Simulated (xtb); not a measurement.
## Run report: B₃NH₇ (charge −1), geometry relaxation (part 1 of 4)

The run: geometry relaxation of B₃NH₇, charge −1, multiplicity 3, SMILES B[BH2-]NB. Method and program: GFN2-xTB (xtb 6.7.1).

The geometry comes from this level: GFN2-xTB.

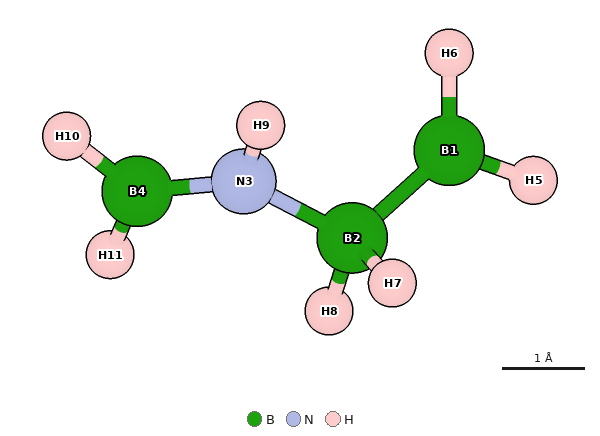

**Figure 1.** The starting structure (ball-and-stick view, seen at a tilt; atoms are numbered from 1 in the order of the input). Bond lengths as drawn: B–B 1.68 Å, B–H 1.19 to 1.25 Å, B–N 1.36 to 1.57 Å and H–N 1.01 Å.

**The input (in.coord)**
```
$coord angs
    -0.9624400     1.6694000     0.1685400  B
    -0.1136900     0.4862500    -0.6683000  B
     0.6331100    -0.5407200     0.2496900  N
     0.5824100    -1.8950900     0.3605500  B
    -1.6718100     2.4620800    -0.3782600  H
    -0.8615100     1.9125700     1.3372000  H
     0.7672100     1.1071700    -1.2922300  H
    -0.7548900    -0.1292900    -1.5001500  H
     1.2418400    -0.0472400     0.8901000  H
     1.2501900    -2.4744600     1.1794300  H
    -0.1104200    -2.5506700    -0.3465800  H
$end
```

**File input.inp**
```
$chrg -1
$spin 2
$end
```

Hardware: 1 thread of Intel Xeon @ 2.90GHz (Ice Lake), 16 GiB of memory available, shared host.

Launched with:
```bash
xtb in.coord --input input.inp --ohess normal --gfn 2 --parallel 1 > in.out
```

**Output**
```
* xtb version 6.7.1
   ID    Z sym.   atoms
    1    5 B      1, 2, 4
    2    7 N      3
    3    1 H      5-11

           -------------------------------------------------
          |                Calculation Setup                |
           -------------------------------------------------

          program call               : xtb in.coord --input input.inp --ohess normal --gfn 2 --parallel 1
          coordinate file            : in.coord
          omp threads                :                     1

           -------------------------------------------------
          |                 G F N 2 - x T B                 |
           -------------------------------------------------

      * Hamiltonian:
        H0-scaling (s, p, d)           1.850000    2.230000    2.230000
        zeta-weighting                 0.500000
      * Dispersion:
        s8                             2.700000
        a1                             0.520000
        a2                             5.000000
        s9                             5.000000
      * Repulsion:
        kExp                           1.500000    1.000000
        rExp                           1.000000
      * Coulomb:
        alpha                          2.000000
        third order                    shell-resolved
        anisotropic                    true
        a3                             3.000000
        a5                             4.000000
        cn-shift                       1.200000
        cn-exp                         4.000000
        max-rad                        5.000000

          ...................................................
          :                      SETUP                      :
          :.................................................:
          :  # basis functions                  23          :
          :  # atomic orbitals                  23          :
          :  # shells                           15          :
          :  # electrons                        22          :
          :  max. iterations                   250          :
          :  Hamiltonian                  GFN2-xTB          :
          :  restarted?                      false          :
          :  GBSA solvation                  false          :
          :  PC potential                    false          :
          :  electronic temp.          300.0000000     K    :
          :  accuracy                    1.0000000          :
          :  -> integral cutoff          0.2500000E+02      :
          :  -> integral neglect         0.1000000E-07      :
          :  -> SCF convergence          0.1000000E-05 Eh   :
          :  -> wf. convergence          0.1000000E-03 e    :
          :  Broyden damping             0.4000000          :
          :  net charge                         -1          :
          :  unpaired electrons                  2          :
          ...................................................

 iter      E             dE          RMSdq      gap      omega  full diag
   1     -9.9639743 -0.996397E+01  0.109E+01    1.57       0.0  T
   2     -9.9377036  0.262707E-01  0.909E+00    0.49       1.0  T
   3     -9.9035024  0.342012E-01  0.716E+00    5.82       1.0  T
   4    -10.0495443 -0.146042E+00  0.529E+00    0.12       1.0  T
   5    -10.3603362 -0.310792E+00  0.337E+00    1.81       1.0  T
   6    -10.3627050 -0.236882E-02  0.286E+00    1.86       1.0  T
   7    -10.3700652 -0.736019E-02  0.181E+00    1.44       1.0  T
   8    -10.3840922 -0.140270E-01  0.117E+00    0.89       1.0  T
   9    -10.3842005 -0.108358E-03  0.116E+00    0.88       1.0  T
  10    -10.2140407  0.170160E+00  0.460E+00    0.05       1.0  T
  11    -10.3903103 -0.176270E+00  0.564E-01    0.29       1.0  T
  12    -10.3907365 -0.426249E-03  0.516E-01    0.26       1.0  T
  13    -10.3901136  0.622936E-03  0.578E-01    0.09       1.0  T
  14    -10.3925075 -0.239393E-02  0.213E-01    0.12       1.0  T
  15    -10.3927068 -0.199299E-03  0.140E-01    0.12       1.0  T
  16    -10.3927840 -0.771692E-04  0.101E-01    0.13       1.0  T
  17    -10.3928607 -0.766845E-04  0.325E-02    0.13       1.0  T
  18    -10.3928694 -0.871753E-05  0.239E-03    0.14      12.6  T
  19    -10.3928689  0.532623E-06  0.833E-03    0.14       3.6  T
  20    -10.3928694 -0.576765E-06  0.719E-04    0.14      42.0  T
  21    -10.3928695 -0.392406E-08  0.203E-04    0.14     148.4  T

   *** convergence criteria satisfied after 21 iterations ***

         #    Occupation            Energy/Eh            Energy/eV
      -------------------------------------------------------------
         1        2.0000           -0.3875861             -10.5468
       ...           ...                  ...                  ...
         6        2.0000           -0.2430322              -6.6132
         7        2.0000           -0.2277241              -6.1967
         8        2.0000           -0.2146555              -5.8411
         9        2.0000           -0.1959832              -5.3330
        10        2.0000           -0.1909058              -5.1948
        11        1.0000           -0.1223557              -3.3295
        12        0.9340            0.0115060               0.3131 (HOMO)
        13        0.0660            0.0165421               0.4501 (LUMO)
        14                          0.2581581               7.0248
        15                          0.3232687               8.7966
        16                          0.4169661              11.3462
        17                          0.4692006              12.7676
       ...                                ...                  ...
        23                          0.7424171              20.2022
      -------------------------------------------------------------
                  HL-Gap            0.0050360 Eh            0.1370 eV
             Fermi-level           -0.0713033 Eh           -1.9403 eV

 transition dipole moment (au) for excitation:          11          12
     X       Y       Z
   0.3528   0.1271  -0.0965  total (au/Debye):    0.387   0.984
 dE (eV)             :    3.643
 oscillator strength :  0.18927E-01

 SCC (total)                   0 d,  0 h,  0 min,  0.005 sec
 SCC setup                      ...        0 min,  0.000 sec (  1.214%)
 Dispersion                     ...        0 min,  0.000 sec (  0.682%)
 classical contributions        ...        0 min,  0.000 sec (  0.319%)
 integral evaluation            ...        0 min,  0.000 sec (  9.472%)
 iterations                     ...        0 min,  0.003 sec ( 57.877%)
 molecular gradient             ...        0 min,  0.001 sec ( 20.452%)
 printout                       ...        0 min,  0.000 sec (  9.830%)

         :::::::::::::::::::::::::::::::::::::::::::::::::::::
         ::                     SUMMARY                     ::
         :::::::::::::::::::::::::::::::::::::::::::::::::::::
         :: total energy             -10.282325657922 Eh    ::
         :: gradient norm              0.076496366694 Eh/a0 ::
         :: HOMO-LUMO gap              0.137037789468 eV    ::
         ::.................................................::
         :: SCC energy               -10.392867052900 Eh    ::
         :: -> isotropic ES            0.193831573644 Eh    ::
         :: -> anisotropic ES          0.017621009734 Eh    ::
         :: -> anisotropic XC          0.005093214462 Eh    ::
         :: -> dispersion             -0.007319610740 Eh    ::
         :: repulsion energy           0.110541394978 Eh    ::
         :: add. restraining           0.000000000000 Eh    ::
         :: total charge              -1.000000000000 e     ::
         :::::::::::::::::::::::::::::::::::::::::::::::::::::

      -----------------------------------------------------------
     |                   =====================                   |
     |                        A N C O P T                        |
     |                   =====================                   |
     |               Approximate Normal Coordinate               |
     |                Rational Function Optimizer                |
      -----------------------------------------------------------
      -----------------------------------------------------------
     |                   =====================                   |
     |                        A N C O P T                        |
     |                   =====================                   |
     |               Approximate Normal Coordinate               |
     |                Rational Function Optimizer                |
      -----------------------------------------------------------

          ...................................................
          :                      SETUP                      :
          :.................................................:
          :   optimization level            normal          :
          :   max. optcycles                   200          :
          :   ANC micro-cycles                  20          :
          :   degrees of freedom                27          :
          :.................................................:
          :   RF solver                   davidson          :
          :   write xtbopt.log                true          :
          :   linear?                        false          :
          :   energy convergence         0.5000000E-05 Eh   :
          :   grad. convergence          0.1000000E-02 Eh/α :
          :   maxmium RF displ.          1.0000000          :
          :   Hlow (freq-cutoff)         0.1000000E-01      :
          :   Hmax (freq-cutoff)         5.0000000          :
          :   S6 in model hess.         20.0000000          :
          ...................................................

generating ANC from exact Hessian ...
Using Lindh-Hessian (1995)
 Shifting diagonal of input Hessian by    8.2826909863872727E-003
 Lowest  eigenvalues of input Hessian
    0.000000    0.000000    0.000000    0.000000    0.000000    0.000000
    0.010000    0.010138    0.011158    0.014957    0.017478    0.022393
    0.028426    0.032945    0.034800    0.036762    0.041767    0.048186
 Highest eigenvalues
    0.687330    0.756441    0.810388    0.867931    1.310432    1.702855

........................................................................
.............................. CYCLE    1 ..............................
........................................................................

 iter      E             dE          RMSdq      gap      omega  full diag
   1    -10.3928695 -0.103929E+02  0.205E-04    0.14       0.0  T
   2    -10.3928694  0.392956E-07  0.202E-03    0.14      14.9  T
   3    -10.3928695 -0.394424E-07  0.152E-04    0.14     198.4  T
   4    -10.3928695 -0.197494E-09  0.248E-05    0.14    1217.6  T
     SCC iter.                  ...        0 min,  0.001 sec
     gradient                   ...        0 min,  0.001 sec
 * total energy  :   -10.2823257 Eh     change       -0.3426788E-09 Eh
   gradient norm :     0.0764937 Eh/α   predicted     0.0000000E+00 (-100.00%)
   displ. norm   :     0.3524963 α      lambda       -0.1275167E-01
   maximum displ.:     0.1869987 α      in ANC's #8, #9, #14, ...

........................................................................
.............................. CYCLE    2 ..............................
........................................................................

 iter      E             dE          RMSdq      gap      omega  full diag
   1    -10.3949114 -0.103949E+02  0.874E-01    0.12       0.0  T
   2    -10.3928748  0.203662E-02  0.670E-01    0.24       1.0  T
   3    -10.0173853  0.375490E+00  0.639E+00    0.32       1.0  T
   4    -10.3941405 -0.376755E+00  0.345E-01    0.19       1.0  T
   5    -10.3938078  0.332710E-03  0.382E-01    0.20       1.0  T
   6    -10.3940423 -0.234502E-03  0.341E-01    0.19       1.0  T
   7    -10.3945955 -0.553243E-03  0.224E-01    0.16       1.0  T
   8    -10.3948084 -0.212857E-03  0.157E-01    0.15       1.0  T
   9    -10.3950113 -0.202956E-03  0.120E-02    0.14       2.5  T
  10    -10.3950103  0.105079E-05  0.169E-02    0.14       1.8  T
  11    -10.3950125 -0.220077E-05  0.466E-03    0.13       6.5  T
  12    -10.3950127 -0.166603E-06  0.128E-03    0.13      23.6  T
  13    -10.3950127 -0.127899E-07  0.310E-04    0.13      97.1  T
  14    -10.3950127 -0.805263E-09  0.421E-06    0.13    7167.8  T
     SCC iter.                  ...        0 min,  0.002 sec
     gradient                   ...        0 min,  0.001 sec
 * total energy  :   -10.2904648 Eh     change       -0.8139114E-02 Eh
   gradient norm :     0.0406186 Eh/α   predicted    -0.7168050E-02 ( -11.93%)
   displ. norm   :     0.3396381 α      lambda       -0.5650621E-02
   maximum displ.:     0.1829235 α      in ANC's #4, #8, #5, ...

........................................................................
.............................. CYCLE    3 ..............................
........................................................................

 iter      E             dE          RMSdq      gap      omega  full diag
   1    -10.3970242 -0.103970E+02  0.657E-01    0.30       0.0  T
   2    -10.1509326  0.246092E+00  0.514E+00    0.11       1.0  T
   3    -10.3971801 -0.246248E+00  0.449E-01    0.29       1.0  T
   4    -10.3971833 -0.321373E-05  0.277E-01    0.30       1.0  T
   5    -10.3972413 -0.579695E-04  0.261E-01    0.29       1.0  T
   6    -10.3973497 -0.108411E-03  0.236E-01    0.28       1.0  T
   7    -10.3973981 -0.483726E-04  0.222E-01    0.28       1.0  T
   8    -10.3975217 -0.123584E-03  0.183E-01    0.26       1.0  T
   9    -10.3976591 -0.137416E-03  0.126E-01    0.24       1.0  T
  10    -10.3976345  0.246177E-04  0.138E-01    0.25       1.0  T
  11    -10.3977356 -0.101166E-03  0.789E-02    0.23       1.0  T
  12    -10.3977847 -0.491004E-04  0.753E-03    0.21       4.0  T
  13    -10.3977848 -0.925773E-07  0.629E-03    0.21       4.8  T
  14    -10.3977850 -0.160669E-06  0.378E-03    0.21       8.0  T
  15    -10.3977851 -0.106799E-06  0.972E-04    0.21      31.0  T
  16    -10.3977851 -0.600556E-08  0.439E-04    0.21      68.6  T
     SCC iter.                  ...        0 min,  0.002 sec
     gradient                   ...        0 min,  0.001 sec
 * total energy  :   -10.2943467 Eh     change       -0.3881925E-02 Eh
   gradient norm :     0.0228273 Eh/α   predicted    -0.3151224E-02 ( -18.82%)
   displ. norm   :     0.4783880 α      lambda       -0.5007777E-02
   maximum displ.:     0.3232289 α      in ANC's #4, #5, #8, ...

........................................................................
.............................. CYCLE    4 ..............................
........................................................................

 iter      E             dE          RMSdq      gap      omega  full diag
   1    -10.3952611 -0.103953E+02  0.767E-01    0.78       0.0  T
   2    -10.3953584 -0.973134E-04  0.454E-01    0.77       1.0  T
   3    -10.3953309  0.275532E-04  0.838E-02    0.78       1.0  T
   4    -10.3953699 -0.390215E-04  0.393E-02    0.80       1.0  T
   5    -10.3953766 -0.666972E-05  0.262E-02    0.77       1.1  T
   6    -10.3953821 -0.554884E-05  0.599E-03    0.78       5.0  T
   7    -10.3953822 -0.110615E-06  0.210E-03    0.78      14.3  T
   8    -10.3953823 -0.200147E-07  0.530E-04    0.78      56.9  T
   9    -10.3953823 -0.142686E-08  0.161E-04    0.78     186.9  T
     SCC iter.                  ...        0 min,  0.001 sec
     gradient                   ...        0 min,  0.001 sec
 * total energy  :   -10.2942125 Eh     change        0.1341883E-03 Eh
   gradient norm :     0.0404954 Eh/α   predicted    -0.3076927E-02 (*******%)
   displ. norm   :     0.2834106 α      lambda       -0.6674035E-02
   maximum displ.:     0.1340627 α      in ANC's #1, #8, #4, ...

........................................................................
.............................. CYCLE    5 ..............................
........................................................................

 iter      E             dE          RMSdq      gap      omega  full diag
   1    -10.4060963 -0.104061E+02  0.546E-01    0.37       0.0  T
   2    -10.4052067  0.889548E-03  0.459E-01    0.64       1.0  T
   3    -10.4052735 -0.667722E-04  0.414E-01    0.34       1.0  T
   4    -10.4064297 -0.115623E-02  0.133E-01    0.49       1.0  T
   5    -10.4065256 -0.958374E-04  0.729E-02    0.47       1.0  T
   6    -10.4065549 -0.293406E-04  0.299E-02    0.45       1.0  T
   7    -10.4065608 -0.587536E-05  0.396E-03    0.44       7.6  T
   8    -10.4065607  0.114356E-06  0.503E-03    0.44       6.0  T
   9    -10.4065609 -0.190287E-06  0.254E-04    0.44     118.9  T
  10    -10.4065609  0.618659E-09  0.321E-04    0.44      93.8  T
     SCC iter.                  ...        0 min,  0.001 sec
     gradient                   ...        0 min,  0.001 sec
 * total energy  :   -10.2969459 Eh     change       -0.2733380E-02 Eh
   gradient norm :     0.0139520 Eh/α   predicted    -0.3605054E-02 (  31.89%)
   displ. norm   :     0.1775110 α      lambda       -0.1091882E-02
   maximum displ.:     0.1278669 α      in ANC's #5, #1, #4, ...
```

Run time: the xtb run behind this (11 atoms in its input) took 0.24 s (wall time) on one thread of Intel Xeon Platinum 8375C (Ice Lake). The machine was shared with other jobs, which can slow a run.
